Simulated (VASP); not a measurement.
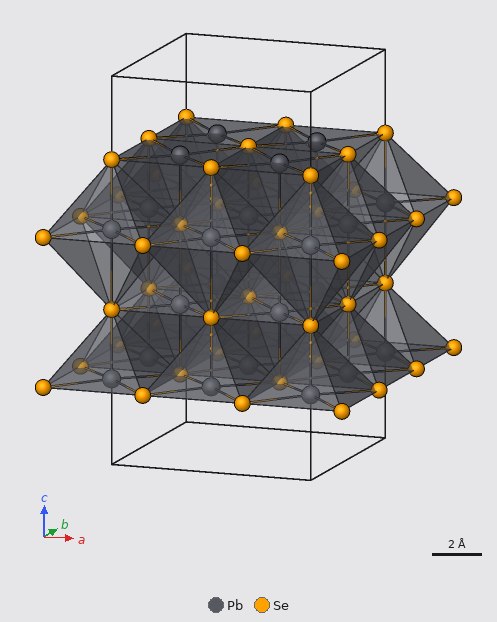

*The structure as given in the input (polyhedral view of the 2 × 2 repeat of the cell, with the vacuum cut short, seen slightly off an axis; polyhedra are completed across the faces of the cell).*

**Run report: PbSe, workfunction calculation (part 1 of 2)**

The run: workfunction calculation of PbSe (slab, 8 atoms in the cell). Method and program: Kohn-Sham DFT of a periodic cell, PBE, VASP PAW PBE potentials, recommended, no spin polarisation (VASP 6.6.1).

**INCAR**
```
  ALGO = Normal
  DIPOL = 0.5 0.5 0.500
  EDIFF = 1E-7
  ENCUT = 230
  GGA = PE
  IDIPOL = 3
  ISIF = 2
  ISMEAR = 0
  KPAR = 2
  LASPH = True
  LCHARG = True
  LDIPOL = True
  LREAL = False
  LVACPOTAV = True
  LVHAR = True
  LWAVE = False
  NELM = 60
  PREC = Accurate
  SIGMA = 0.03
```

**KPOINTS**
```
k-points
0
Gamma
  6 6 1
```

**POSCAR**
```
PbSe                                    
1.0
    4.3472924900      0.0000000000      0.0000000000
    0.0000000000      4.3472924900      0.0000000000
    0.0000000000      0.0000000000     23.2220000000
  Pb              Se            
     4     4
Direct
     0.0000000000000000    0.0000000000000000    0.3043042257953233
     0.5000000000000000    0.5000000000000000    0.4264575837631487
     0.0000000000000000    0.0000000000000000    0.5735424162368514
     0.5000000000000000    0.5000000000000000    0.6956957742046768
     0.5000000000000000    0.5000000000000000    0.3006761682085839
     0.0000000000000000    0.0000000000000000    0.4290129094815120
     0.5000000000000000    0.5000000000000000    0.5709870905184882
     0.0000000000000000    0.0000000000000000    0.6993238317914160
```

Launched with:
```bash
cat potpaw_PBE.64/Pb_d/POTCAR potpaw_PBE.64/Se/POTCAR > POTCAR
mpirun -np 2 vasp_std > vasp.out
```

**OSZICAR**
```
N       E                     dE             d eps       ncg     rms          rms(c)
DAV:   1     0.565300463832E+03    0.56530E+03   -0.24750E+04  1232   0.792E+02
DAV:   2     0.178987101549E+02   -0.54740E+03   -0.53632E+03  1128   0.316E+02
DAV:   3    -0.320296471397E+02   -0.49928E+02   -0.49226E+02  1160   0.108E+02
DAV:   4    -0.336945793667E+02   -0.16649E+01   -0.16562E+01  1192   0.220E+01
DAV:   5    -0.337545826295E+02   -0.60003E-01   -0.59978E-01  1184   0.320E+00    0.585E+00
DAV:   6    -0.323743150378E+02    0.13803E+01   -0.30999E+00  1256   0.764E+00    0.330E+00
DAV:   7    -0.323528418176E+02    0.21473E-01   -0.92005E-01  1336   0.318E+00    0.175E+00
DAV:   8    -0.323536147491E+02   -0.77293E-03   -0.13630E-01  1224   0.228E+00    0.342E-01
DAV:   9    -0.323464013246E+02    0.72134E-02   -0.24983E-02  1272   0.902E-01    0.141E-01
DAV:  10    -0.323457025537E+02    0.69877E-03   -0.32345E-03  1232   0.213E-01    0.708E-02
DAV:  11    -0.323447572160E+02    0.94534E-03   -0.11484E-03  1232   0.120E-01    0.325E-02
DAV:  12    -0.323447127032E+02    0.44513E-04   -0.13631E-04  1288   0.658E-02    0.177E-02
DAV:  13    -0.323447411918E+02   -0.28489E-04   -0.15245E-04  1144   0.530E-02    0.139E-02
DAV:  14    -0.323449915320E+02   -0.25034E-03   -0.93852E-05  1072   0.384E-02    0.779E-03
DAV:  15    -0.323450741987E+02   -0.82667E-04   -0.17622E-05  1208   0.153E-02    0.527E-03
DAV:  16    -0.323452900509E+02   -0.21585E-03   -0.94452E-06  1144   0.107E-02    0.291E-03
DAV:  17    -0.323454565098E+02   -0.16646E-03   -0.11567E-05  1096   0.876E-03    0.218E-03
DAV:  18    -0.323455084965E+02   -0.51987E-04   -0.33681E-06   872   0.704E-03    0.123E-03
DAV:  19    -0.323455363554E+02   -0.27859E-04   -0.26414E-06   840   0.387E-03    0.555E-04
DAV:  20    -0.323455385202E+02   -0.21648E-05   -0.15818E-07   808   0.239E-03    0.253E-04
DAV:  21    -0.323455395692E+02   -0.10490E-05   -0.52920E-08   720   0.104E-03    0.180E-04
DAV:  22    -0.323455397346E+02   -0.16536E-06   -0.16504E-08   704   0.763E-04    0.834E-05
DAV:  23    -0.323455397652E+02   -0.30623E-07   -0.45194E-09   704   0.451E-04
   1 F= -.32345540E+02 E0= -.32345540E+02  d E =-.878714E-11
```

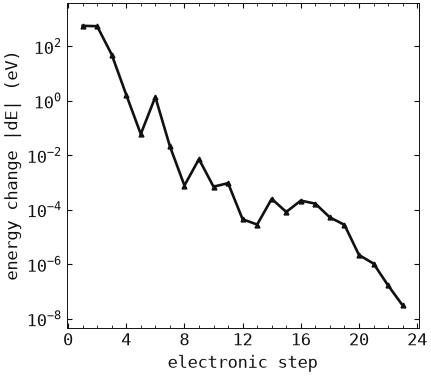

*Convergence of the self-consistent field: energy change |dE| against the electronic step.*

It takes 23 electronic steps. The density is held fixed in the first few steps, and dE rises again when its update begins.

**Parts of OUTCAR**
```
EDIFF = 1E-7
   ENCUT = 230
   GGA = PE
   ISIF = 2
   ISMEAR = 0
   LASPH = True
   LREAL = False
   NELM = 60
   PREC = Accurate

 ion  position               nearest neighbor table
   1  0.000  0.000  0.304-   6 2.90   5 3.08   5 3.08   5 3.08   5 3.08
   2  0.500  0.500  0.426-   5 2.92   6 3.07   6 3.07   6 3.07   6 3.07   7 3.36
   3  0.000  0.000  0.574-   8 2.92   7 3.07   7 3.07   7 3.07   7 3.07   6 3.36
   4  0.500  0.500  0.696-   7 2.90   8 3.08   8 3.08   8 3.08   8 3.08
   5  0.500  0.500  0.301-   2 2.92   1 3.08   1 3.08   1 3.08   1 3.08
   6  0.000  0.000  0.429-   1 2.90   2 3.07   2 3.07   2 3.07   2 3.07   3 3.36
   7  0.500  0.500  0.571-   4 2.90   3 3.07   3 3.07   3 3.07   3 3.07   2 3.36
   8  0.000  0.000  0.699-   3 2.92   4 3.08   4 3.08   4 3.08   4 3.08

  LATTYP: Found a simple tetragonal cell.
 ALAT       =     4.3472924900
 C/A-ratio  =     5.3417155743

  Lattice vectors:

 A1 = (   4.3472924900,   0.0000000000,   0.0000000000)
 A2 = (   0.0000000000,   4.3472924900,   0.0000000000)
 A3 = (   0.0000000000,   0.0000000000,  23.2220000000)

Analysis of symmetry for initial positions (statically):
=====================================================================
 Subroutine PRICEL returns:
 Original cell was already a primitive cell.

 Routine SETGRP: Setting up the symmetry group for a
 simple tetragonal supercell.

 Subroutine GETGRP returns: Found 16 space group operations
 (whereof  8 operations were pure point group operations)
 out of a pool of 16 trial point group operations.

The static configuration has the point symmetry C_4v.
 The point group associated with its full space group is D_4h.

Analysis of symmetry for dynamics (positions and initial velocities):
=====================================================================
 Subroutine PRICEL returns:
 Original cell was already a primitive cell.

 Routine SETGRP: Setting up the symmetry group for a
 simple tetragonal supercell.

 Subroutine GETGRP returns: Found 16 space group operations
 (whereof  8 operations were pure point group operations)
 out of a pool of 16 trial point group operations.

The dynamic configuration has the point symmetry C_4v.
 The point group associated with its full space group is D_4h.

 Subroutine INISYM returns: Found 16 space group operations
 (whereof  8 operations are pure point group operations),
 and found     1 'primitive' translations

----------------------------------------------------------------------------------------

                                     Primitive cell

  volume of cell :     438.8715

  direct lattice vectors                    reciprocal lattice vectors
     4.347292490  0.000000000  0.000000000     0.230028231  0.000000000  0.000000000
     0.000000000  4.347292490  0.000000000     0.000000000  0.230028231  0.000000000
     0.000000000  0.000000000 23.222000000     0.000000000  0.000000000  0.043062613

  length of vectors
     4.347292490  4.347292490 23.222000000     0.230028231  0.230028231  0.043062613

  position of ions in fractional coordinates (direct lattice)
     0.000000000  0.000000000  0.304304226
     0.500000000  0.500000000  0.426457584
     0.000000000  0.000000000  0.573542416
     0.500000000  0.500000000  0.695695774
     0.500000000  0.500000000  0.300676168
     0.000000000  0.000000000  0.429012909
     0.500000000  0.500000000  0.570987091
     0.000000000  0.000000000  0.699323832

  ion indices of the primitive-cell ions
   primitive index   ion index
                 1           1
                 2           2
                 3           3
                 4           4
                 5           5
                 6           6
                 7           7
                 8           8

----------------------------------------------------------------------------------------

 KPOINTS: k-points

Automatic generation of k-mesh.
 Grid dimensions read from file:
 generate k-points for:    6    6    1

 Generating k-lattice:

  Cartesian coordinates                     Fractional coordinates (reciprocal lattice)
     0.038338038  0.000000000  0.000000000     0.166666667  0.000000000  0.000000000
     0.000000000  0.038338038  0.000000000     0.000000000  0.166666667  0.000000000
     0.000000000  0.000000000  0.043062613     0.000000000  0.000000000  1.000000000

  Length of vectors
     0.038338038  0.038338038  0.043062613

  Shift w.r.t. Gamma in fractional coordinates (k-lattice)
     0.000000000  0.000000000  0.000000000

 Subroutine IBZKPT returns following result:
 ===========================================

 Found     10 irreducible k-points:

 Following reciprocal coordinates:
            Coordinates               Weight
  0.000000  0.000000  0.000000      1.000000
  0.166667  0.000000  0.000000      4.000000
  0.333333  0.000000  0.000000      4.000000
  0.500000  0.000000  0.000000      2.000000
  0.166667  0.166667  0.000000      4.000000
  0.333333  0.166667  0.000000      8.000000
  0.500000  0.166667  0.000000      4.000000
  0.333333  0.333333  0.000000      4.000000
  0.500000  0.333333  0.000000      4.000000
  0.500000  0.500000  0.000000      1.000000
   k-points           NKPTS =     10   k-points in BZ     NKDIM =     10   number of bands    NBANDS=     48
   number of dos      NEDOS =    301   number of ions     NIONS =      8
   total plane-waves  NPLWV =  69120
   dimension x,y,z NGX =    24 NGY =   24 NGZ =  120
   dimension x,y,z NGXF=    48 NGYF=   48 NGZF=  240
   ions per type =               4   4
   NGX,Y,Z   is equivalent  to a cutoff of   9.18,  9.18,  8.59 a.u.
   NGXF,Y,Z  is equivalent  to a cutoff of  18.36, 18.36, 17.18 a.u.
 SYSTEM =  unknown system
   PREC   = accura    normal or accurate (medium, high low for compatibility)
   ISTART =      0    job   : 0-new  1-cont  2-samecut
   ICHARG =      2    charge: 1-file 2-atom 10-const
   ISPIN  =      1    spin polarized calculation?
   LNONCOLLINEAR =      F non collinear calculations
   LSORBIT =      F    spin-orbit coupling
   LASPH  =      T    aspherical Exc in radial PAW
   ENCUT  =  230.0 eV  16.90 Ry    4.11 a.u.   5.38  5.38 28.72*2*pi/ulx,y,z
   NELM   =     60;   NELMIN=  2; NELMDL= -5     # of ELM steps
   EDIFF  = 0.1E-06   stopping-criterion for ELM
   LREAL  =      F    real-space projection
   EDIFFG = 0.1E-05   stopping-criterion for IOM
   NSW    =      0    number of steps for IOM
   IBRION =     -1    ionic relax: 0-MD 1-quasi-New 2-CG
   NFREE  =      0    steps in history (QN), initial steepest desc. (CG)
   ISIF   =      2    stress and relaxation
   ISYM   =      2    0-nonsym 1-usesym 2-fastsym
   POTIM  = 0.5000    time-step for ionic-motion
   TEBEG  =    0.0;   TEEND  =   0.0 temperature during run
   PSTRESS=    0.0 pullay stress
   NELECT =      80.0000    total number of electrons
   NUPDOWN=      -1.0000    fix difference up-down
   EMIN   =  10.00;   EMAX   =-10.00  energy-range for DOS
   EFERMI =   0.00;   METHOD = LEGACY
   ISMEAR =     0;   SIGMA  =   0.03  broadening in eV -4-tet -1-fermi 0-gaus
   EFERMI_NEDOS =   21; number of points for ismear=-14 and -15
   IALGO  =     38    algorithm
   IMIX   =      4    mixing-type and parameters
     AMIX     =   0.40;   BMIX     =  1.00
     AMIX_MAG =   1.60;   BMIX_MAG =  1.00
  volume/ion in A,a.u.               =      54.86       370.21
  Fermi-wavevector in a.u.,A,eV,Ry     =   0.928237  1.754114 11.723114  0.861625
  Thomas-Fermi vector in A             =   2.054392
   LORBIT       =      0    0 simple, 1 ext, 2 COOP (PROOUT), +10 PAW based schemes
   GGA     = PE    functional components
   LHFCALC =     F    Hartree Fock is set to
   AEXX    =    0.0000 exact exchange contribution
   IVDW    =     0    specifies the selected vdW correction
   LEPSILON=     F    determine dielectric tensor
   LRPA    =     F    only Hartree local field effects (RPA)
 non-spin polarized calculation
 Gauss-broadening in eV      SIGMA  =   0.03
  energy-cutoff  :      230.00
  volume of cell :      438.87
 maximum number of plane-waves:      3503
 NGX is ok and might be reduce to    24
   NGX = 11   NGY = 11   NGZ = 57

 number of electron      79.9999884 magnetization

 dipolmoment           0.000000      0.000000     -0.000000 electrons x Angstroem

 Free energy of the ion-electron system (eV)
  ---------------------------------------------------
  ext. energy  EPLUGINS =         0.00000000
  ---------------------------------------------------
  free energy    TOTEN  =       -32.34553977 eV

  energy without entropy =      -32.34553977  energy(sigma->0) =      -32.34553977

 E-fermi :   0.3944     XC(G=0):  -5.5219     alpha+bet : -5.3424

 val. band max:        0.2629648148   @ k =   0.5000   0.0000   0.0000
 cond. band min:       1.4289056213   @ k =   0.5000   0.0000   0.0000
 fundamental gap:      1.1659408065
 Fermi energy:         0.3943551723
```

Time and hardware: the VASP run behind this took 37 s (wall time) on 2 MPI ranks of AMD EPYC 9R45 (Zen 5). The host was shared with other jobs, which can slow a run.
